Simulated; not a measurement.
**Geometry relaxation, with input and output: CBr₃F (charge +1)**

- system: CBr₃F, charge +1, multiplicity 2
- method: HF/3-21G, UHF

The geometry was optimised with HF/3-21G. Figures and captions count atoms from 1; the log counts them from 0 in places.

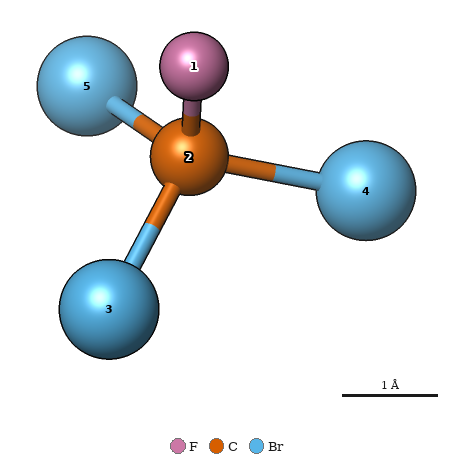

Figure 1. The structure as given in the input (ball-and-stick view, seen at a tilt; atoms are numbered from 1 in the order of the input). Bond lengths as drawn: Br–C 1.98 Å and C–F 1.37 Å.

Summary:

- outcome: converged
- total energy: −7816.318675 hartree
- basis functions: 87
- largest force: 0.003 eV/Å
- ⟨S²⟩: 0.750
- SCF solution under orbital rotations: stable
- hardware: 1 thread of Arm Neoverse V2, 24 GiB of memory available, shared host
- wall time: 3.5 min
- peak memory: 0.42 GiB

Input:
```yaml
crystal:
  periodic: [false, false, false]
  atoms:
    - {symbol: F, position_ang: [1.210091, -0.786797, 0.080824]}
    - {symbol: C, position_ang: [0.067354, -0.043801, 0.004489]}
    - {symbol: Br, position_ang: [-0.987737, -0.416678, 1.633251]}
    - {symbol: Br, position_ang: [-0.894503, -0.608138, -1.626909]}
    - {symbol: Br, position_ang: [0.604785, 1.855425, -0.091654]}
basis:
  gaussian: {orbitals: 3-21G.json}
total_charge: 1
magnetization: {spin_polarized: true, initial_magnetization: 1}
hamiltonian: {xc: hf}
relax: {}
```

Run as:
```bash
dft run job.yaml --threads 1 --pin off --max-ram 3480MiB --events-out events.jsonl --progress --plain --runs-dir runs
```

The program's output:
```
The last accepted step is kept in runs//last_step.txt (removed where the run ends without a failure and the disk answers)
Functional definition: HF
  name "HF"
  exchange = exact_x
  correlation = 0
895 factors; integrals over basis functions are off by at most 8.4e-5 eV
mean field evaluation 1: about -212687.5859 eV, gradient 2.8e1 eV
mean field evaluation 2: about -212687.5926 eV, gradient 2.8e1 eV
mean field evaluation 4: about -212691.4143 eV, gradient 1.8e0 eV
mean field evaluation 8: about -212691.4527 eV, gradient 5.1e-2 eV
mean field evaluation 16: about -212691.9272 eV, gradient 1.4e0 eV
mean field evaluation 32: about -212691.7646 eV, gradient 2.1e-1 eV
mean field evaluation 64: about -212691.9523 eV, gradient 2.2e-1 eV
mean field evaluation 96: about -212690.5997 eV, gradient 6.1e-1 eV
mean field evaluation 128: about -212691.8449 eV, gradient 2.5e-1 eV
mean field evaluation 160: about -212691.8634 eV, gradient 2.4e-1 eV
mean field evaluation 192: about -212691.5619 eV, gradient 7.7e-1 eV
mean field -212692.03764240 eV, -7816.2882155169 hartree, gradient 6.2e-6 eV, S^2 0.757647; 10 other end points of the search recorded, 0 dependent functions left out
the calculation of the forces begins
reference -212692.03764240 eV, -7816.2882155169 hartree; 60, 59 occupied and 27, 28 virtual orbitals, 895 factors
WARN: the results are in doubt because the forces break the atoms' symmetry
relax step   1: F+E_penalty+E_count = -212692.03764240 eV  Δ(F+E_penalty+E_count) = +0.000e0 eV  max|allowed force component| = 2.844e0 eV/Å  Δτ_max = 0.0000 Å  (511 SCF iters, accepted)
these checks for a lower state are left out or cut short: starts, cluster_reference, orbital_swaps, neighbouring_geometries, increment
895 factors; integrals over basis functions are off by at most 7.8e-5 eV
mean field -212692.14176587 eV, -7816.2920419841 hartree, gradient 1.9e-7 eV, S^2 0.758710; 1 other end points of the search recorded, 0 dependent functions left out
the calculation of the forces begins
reference -212692.14176587 eV, -7816.2920419841 hartree; 60, 59 occupied and 27, 28 virtual orbitals, 895 factors
relax step   2: F+E_penalty+E_count = -212692.14176587 eV  Δ(F+E_penalty+E_count) = -1.041e-1 eV  max|allowed force component| = 1.595e0 eV/Å  Δτ_max = 0.1315 Å  (145 SCF iters, accepted)
these checks for a lower state are left out or cut short: starts, cluster_reference, orbital_swaps, neighbouring_geometries, increment
895 factors; integrals over basis functions are off by at most 8.0e-5 eV
mean field evaluation 224: about -212692.3737 eV, gradient 8.0e-1 eV
mean field -212692.39325245 eV, -7816.3012839452 hartree, gradient 9.2e-8 eV, S^2 0.771248; 1 other end points of the search recorded, 0 dependent functions left out
the calculation of the forces begins
reference -212692.39325245 eV, -7816.3012839452 hartree; 60, 59 occupied and 27, 28 virtual orbitals, 895 factors
relax step   3: F+E_penalty+E_count = -212692.39325245 eV  Δ(F+E_penalty+E_count) = -2.515e-1 eV  max|allowed force component| = 1.637e0 eV/Å  Δτ_max = 0.1958 Å  (139 SCF iters, accepted)
these checks for a lower state are left out or cut short: starts, cluster_reference, orbital_swaps, neighbouring_geometries, increment
895 factors; integrals over basis functions are off by at most 8.7e-5 eV
mean field evaluation 256: about -212692.4582 eV, gradient 2.1e-9 eV
mean field -212692.45817551 eV, -7816.3036698237 hartree, gradient 2.1e-9 eV, S^2 0.769863; 0 other end points of the search recorded, 0 dependent functions left out
the calculation of the forces begins
reference -212692.45817551 eV, -7816.3036698237 hartree; 60, 59 occupied and 27, 28 virtual orbitals, 895 factors
relax step   4: F+E_penalty+E_count = -212692.45817551 eV  Δ(F+E_penalty+E_count) = -6.492e-2 eV  max|allowed force component| = 1.683e0 eV/Å  Δτ_max = 0.1533 Å  (104 SCF iters, accepted)
these checks for a lower state are left out or cut short: starts, cluster_reference, orbital_swaps, neighbouring_geometries, increment
895 factors; integrals over basis functions are off by at most 9.8e-5 eV
mean field -212692.60885290 eV, -7816.3092071159 hartree, gradient 5.7e-6 eV, S^2 0.755742; 0 other end points of the search recorded, 0 dependent functions left out
the calculation of the forces begins
reference -212692.60885290 eV, -7816.3092071159 hartree; 60, 59 occupied and 27, 28 virtual orbitals, 895 factors
relax step   5: F+E_penalty+E_count = -212692.60885290 eV  Δ(F+E_penalty+E_count) = -1.507e-1 eV  max|allowed force component| = 1.584e0 eV/Å  Δτ_max = 0.1763 Å  (106 SCF iters, accepted)
these checks for a lower state are left out or cut short: starts, cluster_reference, orbital_swaps, neighbouring_geometries, increment
896 factors; integrals over basis functions are off by at most 9.5e-5 eV
mean field evaluation 288: about -212692.7703 eV, gradient 3.4e-8 eV
mean field -212692.77030143 eV, -7816.3151402400 hartree, gradient 3.4e-8 eV, S^2 0.751083; 0 other end points of the search recorded, 0 dependent functions left out
the calculation of the forces begins
reference -212692.77030143 eV, -7816.3151402400 hartree; 60, 59 occupied and 27, 28 virtual orbitals, 896 factors
relax step   6: F+E_penalty+E_count = -212692.77030143 eV  Δ(F+E_penalty+E_count) = -1.614e-1 eV  max|allowed force component| = 1.971e0 eV/Å  Δτ_max = 0.1928 Å  (95 SCF iters, accepted)
these checks for a lower state are left out or cut short: starts, cluster_reference, orbital_swaps, neighbouring_geometries, increment
896 factors; integrals over basis functions are off by at most 1.0e-4 eV
mean field -212692.78665979 eV, -7816.3157413986 hartree, gradient 1.8e-8 eV, S^2 0.750321; 0 other end points of the search recorded, 0 dependent functions left out
the calculation of the forces begins
reference -212692.78665979 eV, -7816.3157413986 hartree; 60, 59 occupied and 27, 28 virtual orbitals, 896 factors
relax step   7: F+E_penalty+E_count = -212692.78665979 eV  Δ(F+E_penalty+E_count) = -1.636e-2 eV  max|allowed force component| = 2.826e0 eV/Å  Δτ_max = 0.1952 Å  (105 SCF iters, accepted)
these checks for a lower state are left out or cut short: starts, cluster_reference, orbital_swaps, neighbouring_geometries, increment
896 factors; integrals over basis functions are off by at most 9.5e-5 eV
mean field -212692.84043888 eV, -7816.3177177435 hartree, gradient 6.1e-7 eV, S^2 0.750660; 0 other end points of the search recorded, 0 dependent functions left out
the calculation of the forces begins
reference -212692.84043888 eV, -7816.3177177435 hartree; 60, 59 occupied and 27, 28 virtual orbitals, 896 factors
relax step   8: F+E_penalty+E_count = -212692.84043888 eV  Δ(F+E_penalty+E_count) = -5.378e-2 eV  max|allowed force component| = 4.026e-1 eV/Å  Δτ_max = 0.0756 Å  (83 SCF iters, accepted)
these checks for a lower state are left out or cut short: starts, cluster_reference, orbital_swaps, neighbouring_geometries, increment
896 factors; integrals over basis functions are off by at most 1.0e-4 eV
mean field evaluation 320: about -212692.8657 eV, gradient 1.6e-2 eV
mean field -212692.86566607 eV, -7816.3186448257 hartree, gradient 4.8e-7 eV, S^2 0.750318; 0 other end points of the search recorded, 0 dependent functions left out
the calculation of the forces begins
reference -212692.86566607 eV, -7816.3186448257 hartree; 60, 59 occupied and 27, 28 virtual orbitals, 896 factors
relax step   9: F+E_penalty+E_count = -212692.86566607 eV  Δ(F+E_penalty+E_count) = -2.523e-2 eV  max|allowed force component| = 9.365e-2 eV/Å  Δτ_max = 0.1774 Å  (84 SCF iters, accepted)
these checks for a lower state are left out or cut short: starts, cluster_reference, orbital_swaps, neighbouring_geometries, increment
896 factors; integrals over basis functions are off by at most 1.0e-4 eV
mean field -212692.86638439 eV, -7816.3186712236 hartree, gradient 7.4e-6 eV, S^2 0.750307; 0 other end points of the search recorded, 0 dependent functions left out
the calculation of the forces begins
reference -212692.86638439 eV, -7816.3186712236 hartree; 60, 59 occupied and 27, 28 virtual orbitals, 896 factors
relax step  10: F+E_penalty+E_count = -212692.86638439 eV  Δ(F+E_penalty+E_count) = -7.183e-4 eV  max|allowed force component| = 4.492e-2 eV/Å  Δτ_max = 0.0261 Å  (47 SCF iters, accepted)
these checks for a lower state are left out or cut short: starts, cluster_reference, orbital_swaps, neighbouring_geometries, increment
896 factors; integrals over basis functions are off by at most 1.0e-4 eV
mean field -212692.86647521 eV, -7816.3186745612 hartree, gradient 4.5e-6 eV, S^2 0.750308; 0 other end points of the search recorded, 0 dependent functions left out
the calculation of the forces begins
reference -212692.86647521 eV, -7816.3186745612 hartree; 60, 59 occupied and 27, 28 virtual orbitals, 896 factors
relax step  11: F+E_penalty+E_count = -212692.86647521 eV  Δ(F+E_penalty+E_count) = -9.082e-5 eV  max|allowed force component| = 2.966e-3 eV/Å  Δτ_max = 0.0069 Å  (45 SCF iters, accepted)
896 factors; integrals over basis functions are off by at most 1.0e-4 eV
mean field evaluation 352: about -212692.8006 eV, gradient 1.7e0 eV
mean field evaluation 384: about -212692.8589 eV, gradient 1.6e-2 eV
mean field evaluation 416: about -212692.8511 eV, gradient 1.0e-1 eV
mean field evaluation 448: about -212692.6982 eV, gradient 1.8e-1 eV
mean field evaluation 480: about -212692.8512 eV, gradient 9.7e-5 eV
```

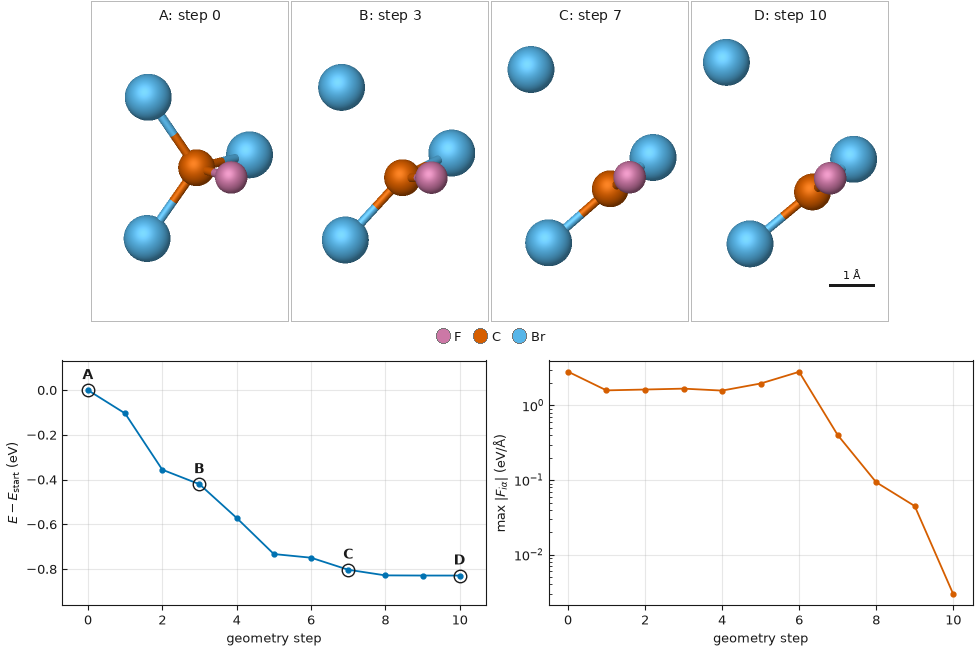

Figure 2. Frames of the relaxation (ball-and-stick view, seen at a tilt) above the curves, on which the letters mark them (the first geometry is step 0 here and step 1 in the log).

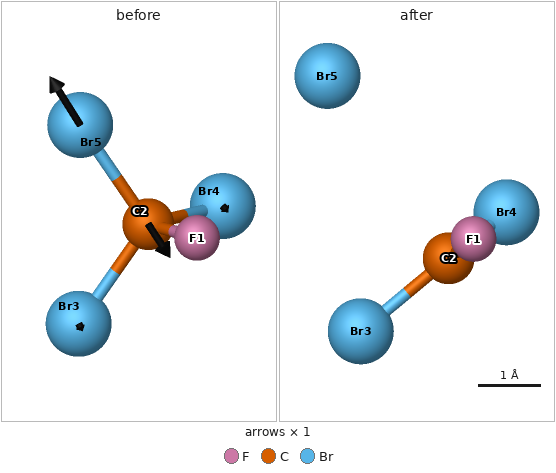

Figure 3. Before (left) and after (right) the relaxation, at one scale (ball-and-stick view, seen at a tilt). The black arrows give the displacements, at true length. Br5 moves most after the best rigid fit: 0.97 Å. Largest moves by element: Br 0.97 Å, C 0.68 Å, F 0.08 Å. Among the contacts that change: C2–Br5 1.976 → 3.624 Å, C2–Br3 1.976 → 1.846 Å, F1–C2 1.365 → 1.287 Å. Bonds break: C2–Br5 (1.98 → 3.62 Å). Among the angles that change: Br3–C2–Br4 111.5° → 127.0°, F1–C2–Br3 107.3° → 116.5°. After 10 geometry steps the energy has fallen by 0.829 eV. The largest force component goes from 2.8 to 0.003 eV/Å. (Atoms are counted from 1 in the order of the input.)

```
mean field -212692.86647521 eV, -7816.3186745612 hartree, gradient 4.5e-6 eV, S^2 0.750308; 5 other end points of the search recorded, 0 dependent functions left out
the calculation of the forces begins
reference -212692.86647521 eV, -7816.3186745612 hartree; 60, 59 occupied and 27, 28 virtual orbitals, 896 factors
Total energy: -212692.86647521 eV, -7816.3186745612 hartree
Atom 0 at     1.139633    -0.771465     0.077899 Å, force     0.000726    -0.000892     0.000076 eV/Å
Atom 1 at    -0.144251    -0.686053     0.036161 Å, force     0.002966    -0.000461     0.000094 eV/Å
Atom 2 at    -1.014676    -0.558155     1.658902 Å, force    -0.001710     0.000685     0.002696 eV/Å
Atom 3 at    -0.920396    -0.751719    -1.637331 Å, force    -0.001546     0.000361    -0.002835 eV/Å
Atom 4 at     0.939681     2.767402    -0.135631 Å, force    -0.000436     0.000307    -0.000031 eV/Å
Dipole moment:    -0.549337    -0.932949     0.039074 e Å
```

Trajectory as extended XYZ (Å, eV, eV/Å), 11 frames, from step=1 to step=11:
```
5
Properties=species:S:1:pos:R:3:forces:R:3 step=1 energy=-212692.03764
F     1.2101   -0.7868    0.0808   -0.2088   0.7792  -0.0519
C     0.0674   -0.0438    0.0045   -0.5745  -2.8444   0.1507
Br   -0.9877   -0.4167    1.6333    0.2072   0.4342  -0.0086
Br   -0.8945   -0.6081   -1.6269    0.2079   0.4329  -0.0305
Br    0.6048    1.8554   -0.0917    0.3682   1.1980  -0.0598
5
Properties=species:S:1:pos:R:3:forces:R:3 step=2 energy=-212692.14177
F     1.2383   -0.7669    0.0804   -1.0113   0.0299  -0.0306
C     0.0166   -0.1619    0.0100    0.4208  -1.2045   0.0827
Br   -0.9508   -0.3338    1.7285    0.1294  -0.2455  -0.5886
Br   -0.8519   -0.5369   -1.7289    0.0948  -0.1745   0.6197
Br    0.5476    1.7995   -0.0900    0.3662   1.5946  -0.0831
5
Properties=species:S:1:pos:R:3:forces:R:3 step=3 energy=-212692.39325
F     1.2134   -0.8009    0.0817   -1.2369   0.7168  -0.0774
C    -0.0199   -0.2323    0.0131    1.6369  -0.9882   0.1048
Br   -0.9472   -0.3790    1.6626   -0.2977  -0.0385   0.3483
Br   -0.8522   -0.5740   -1.6581   -0.2775  -0.0799  -0.3578
Br    0.6058    1.9862   -0.0993    0.1751   0.3898  -0.0179
5
Properties=species:S:1:pos:R:3:forces:R:3 step=4 energy=-212692.45818
F     1.2129   -0.7886    0.0810   -1.6826   0.7978  -0.0949
C    -0.0451   -0.2971    0.0162    1.4472  -1.2638   0.1156
Br   -0.9707   -0.4186    1.6985    0.1513   0.1839  -0.4635
Br   -0.8738   -0.6176   -1.6904    0.1252   0.2374   0.4466
Br    0.6767    2.1220   -0.1052   -0.0412   0.0447  -0.0038
5
Properties=species:S:1:pos:R:3:forces:R:3 step=5 energy=-212692.60885
F     1.2032   -0.7994    0.0813   -1.5841   0.7620  -0.0900
C    -0.0714   -0.4190    0.0226    1.0725  -1.2812   0.1059
Br   -0.9768   -0.4373    1.6939    0.2364   0.1629  -0.5497
Br   -0.8802   -0.6357   -1.6840    0.2053   0.2269   0.5394
Br    0.7251    2.2913   -0.1138    0.0699   0.1294  -0.0056
5
Properties=species:S:1:pos:R:3:forces:R:3 step=6 energy=-212692.77030
F     1.1887   -0.7556    0.0784   -1.9709   0.3254  -0.0754
C    -0.1277   -0.5668    0.0296    1.7593  -0.5689   0.0837
Br   -0.9837   -0.4726    1.6784    0.0833   0.0088  -0.3107
Br   -0.8881   -0.6689   -1.6649    0.0654   0.0454   0.3117
Br    0.8106    2.4639   -0.1215    0.0629   0.1893  -0.0093
5
Properties=species:S:1:pos:R:3:forces:R:3 step=7 energy=-212692.78666
F     1.1087   -0.7213    0.0741    2.8263  -0.2782   0.0972
C    -0.1372   -0.6734    0.0356   -2.0447   0.3822  -0.0810
Br   -0.9825   -0.5250    1.6492   -0.4179  -0.0733   0.4547
Br   -0.8887   -0.7176   -1.6298   -0.3915  -0.1274  -0.4660
Br    0.8998    2.6374   -0.1291    0.0277   0.0967  -0.0049
5
Properties=species:S:1:pos:R:3:forces:R:3 step=8 energy=-212692.84044
F     1.1568   -0.7464    0.0769    0.0676   0.1082  -0.0044
C    -0.1197   -0.5999    0.0318   -0.3157  -0.4026   0.0146
Br   -1.0026   -0.5193    1.6708    0.1216   0.0885  -0.2690
Br   -0.9075   -0.7145   -1.6529    0.1064   0.1197   0.2633
Br    0.8730    2.5801   -0.1265    0.0200   0.0862  -0.0045
5
Properties=species:S:1:pos:R:3:forces:R:3 step=9 energy=-212692.86567
F     1.1420   -0.7386    0.0760   -0.0048  -0.0271   0.0015
C    -0.1427   -0.6801    0.0359   -0.0936   0.0388  -0.0050
Br   -1.0204   -0.5644    1.6598    0.0513  -0.0154  -0.0535
Br   -0.9261   -0.7580   -1.6378    0.0481  -0.0089   0.0578
Br    0.9472    2.7411   -0.1339   -0.0009   0.0125  -0.0008
5
Properties=species:S:1:pos:R:3:forces:R:3 step=10 energy=-212692.86638
F     1.1401   -0.7646    0.0775    0.0041  -0.0064   0.0005
C    -0.1438   -0.6860    0.0362   -0.0449   0.0105  -0.0019
Br   -1.0171   -0.5610    1.6595    0.0218  -0.0039  -0.0252
Br   -0.9228   -0.7547   -1.6378    0.0203  -0.0009   0.0266
Br    0.9435    2.7663   -0.1355   -0.0013   0.0007  -0.0001
5
Properties=species:S:1:pos:R:3:forces:R:3 step=11 energy=-212692.86647
F     1.1396   -0.7715    0.0779    0.0007  -0.0009   0.0001
C    -0.1443   -0.6861    0.0362    0.0030  -0.0005   0.0001
Br   -1.0147   -0.5582    1.6589   -0.0017   0.0007   0.0027
Br   -0.9204   -0.7517   -1.6373   -0.0015   0.0004  -0.0028
Br    0.9397    2.7674   -0.1356   -0.0004   0.0003   0.0000
```

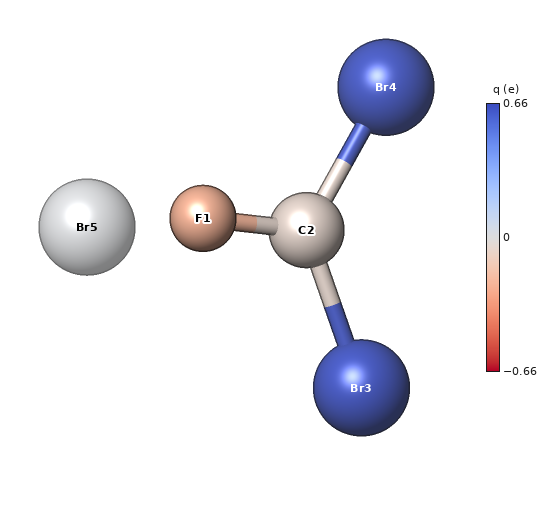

Figure 4. Mulliken charges, as the colour of each atom (ball-and-stick view, seen at a tilt; atoms are numbered from 1 in the order of the input). By element: F −0.23, C −0.05 and Br +0.01 to +0.63 e.
